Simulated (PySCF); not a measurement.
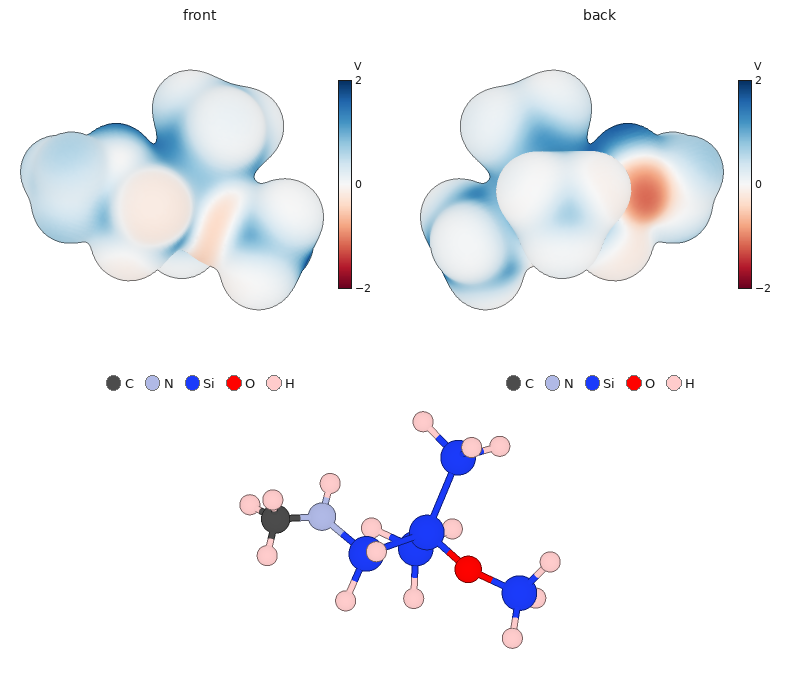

Figure 1: CH$_{15}$NOSi$_{5}$ (SMILES CN[SiH2][Si]([SiH3])([SiH3])O[SiH3]). The molecular electrostatic potential painted on the density surface at 0.002 e/bohr³, seen from the front and from behind; red is negative and blue positive. The bare structure is drawn below in the same view.

Geometry: GFN2-xTB.

All numbers below come from PBE0/pcSseg-1, SCF density, gas phase, non-relativistic in PySCF 2.14.0.

```xyz
23

C     3.8310   -0.6222    0.4575
N     2.4661   -0.1663    0.3923
Si    1.2425   -1.0494   -0.4393
Si   -0.6546    0.2043    0.0156
Si   -0.7201    2.3197   -0.9851
Si   -1.3597    0.2509    2.2460
O    -1.8008   -0.6869   -0.7803
Si   -3.2669   -1.0566   -1.3316
H     4.3296   -0.2098    1.3371
H     3.8288   -1.7065    0.5339
H     4.4095   -0.3449   -0.4310
H     2.4209    0.8415    0.3941
H     1.5555   -1.2850   -1.8716
H     1.3321   -2.3993    0.1499
H    -0.4585    2.3383   -2.4316
H    -1.9842    3.0496   -0.8189
H     0.3165    3.1836   -0.3984
H    -0.2580    0.6760    3.1182
H    -2.4574    1.1952    2.5082
H    -1.8310   -1.0321    2.7836
H    -3.1942   -2.4779   -1.6544
H    -3.5121   -0.2230   -2.5075
H    -4.2398   -0.7721   -0.2764
```

Question: Describe the electrostatic potential map.

Answer: The most negative region (about −1.0 V) lies over N2, the most positive (about +1.6 V) over Si4, Si8 and H12. N2 is a likely acceptor of a hydrogen bond.

Question: How polar is the molecule by this calculation?

Answer: Its dipole moment is 0.78 D.

Run time: the PBE0/pcSseg-1 NMR shielding run behind this (23 atoms in its input) took 2.5 min of wall time on one thread of Arm Neoverse N1, with a peak memory of 1.2 GiB. The host was shared with other jobs, which can slow a run.
